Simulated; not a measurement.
```xyz
7
charge 0, multiplicity 1
Cl   -1.2318   -1.9937   -1.4997
Si   -1.3238   -0.2095   -0.5370
C     0.8699    0.8208    1.1906
C    -0.0864    0.3588    0.4302
H    -2.5812    0.5029   -0.7887
H     0.9120    0.6116    2.2597
H     1.6755    1.4406    0.7961
```

Work out the structure from the coordinates.

Formula C2H3ClSi. The point group is Cs. Coordination: 1 Si trigonal planar; 1 C trigonal planar; 1 C linear.

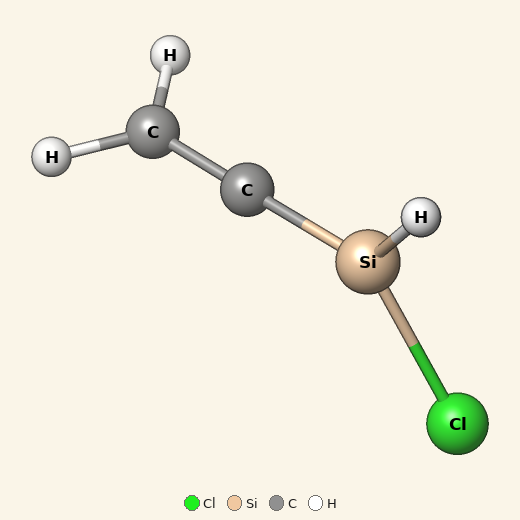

The picture comes from a calculation with the program.

Timing: the r2SCAN-D4/def2-TZVPP run behind this (7 atoms in its input) needed 3.2 s (wall time) on 2 threads of AMD EPYC 7B13. The host was shared, so the time is rough. The program was a development build.
